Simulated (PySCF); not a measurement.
Input file:

```
{"job": {"kind": "nmr", "xc": "PBE0", "basis": "pcSseg-1"}, "charge": 0, "multiplicity": 1}
Si     3.887415     0.500823    -0.602006
N      2.369579     0.006635     0.072558
Si     0.851710    -0.086987    -0.720673
S     -0.537658    -0.540352     0.844467
C     -2.002669    -0.766298    -0.172070
C     -3.334713    -0.398837     0.396777
C     -2.731252     0.430879    -0.694645
H      4.025540     1.959688    -0.560267
H      3.874596     0.040302    -1.987265
H      4.919326    -0.141938     0.208171
H      2.350728    -0.113251     1.072663
H      0.823007    -1.175635    -1.695765
H      0.456352     1.172198    -1.350793
H     -1.928623    -1.646509    -0.795811
H     -3.351611     0.015060     1.392942
H     -4.178719    -1.032652     0.168568
H     -2.348588     1.404664    -0.430563
H     -3.153181     0.378527    -1.687463
```

Run with:

```sh
OMP_NUM_THREADS=1 python probes_run.py task.json out
```

Geometry: GFN2-xTB.

All numbers below come from PBE0/pcSseg-1, SCF density, gas phase, non-relativistic (PySCF).

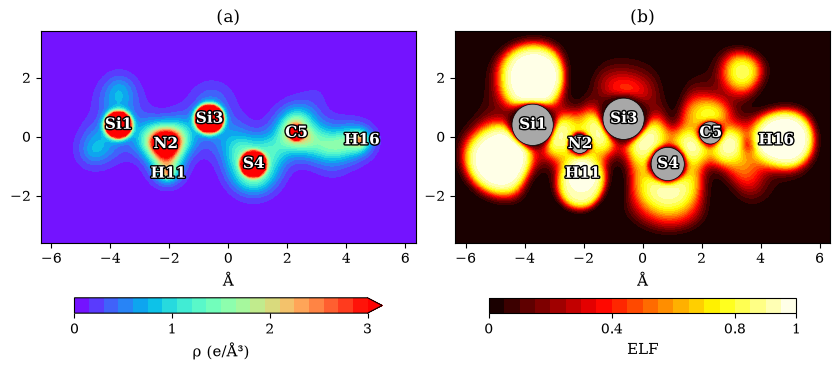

C3H11NSSi2 (SMILES [SiH3]N[SiH2]SC1CC1). (a) electron density; (b) electron localisation function on the plane of atoms N2, Si3 and S4. Grey discs cover the atomic cores in the ELF map.

Read the bonding off the picture.

- Atoms in the plane: Si, N, S, C and H.
- Si–N (1.72 Å): ρ at the midpoint is about 1.1 e/Å³; the ELF peaks at about 0.90 between the atoms (a polar covalent bond).
- C–S (1.80 Å): ρ at the midpoint is about 1.2 e/Å³; the ELF peaks at about 0.90 between the atoms (a shared electron pair).
- Si–S (2.14 Å): ρ is about 0.86 e/Å³ halfway; the ELF peaks at about 0.95 between the atoms, as expected for localised, covalent bonding.
- N–H (1.01 Å): ρ at the midpoint is about 2.8 e/Å³; the ELF climbs to about 1 towards the hydrogen, as it does in any bond to H: an ordinary covalent bond to hydrogen.
- The ELF also peaks beside S4, away from the bonds: lone-pair regions.

Timing: the PBE0/pcSseg-1 NMR shielding run behind this (18 atoms in its input) took 43 s of wall time on one thread of Arm Neoverse V1, with a peak memory of 0.86 GiB. The host was shared with other jobs.
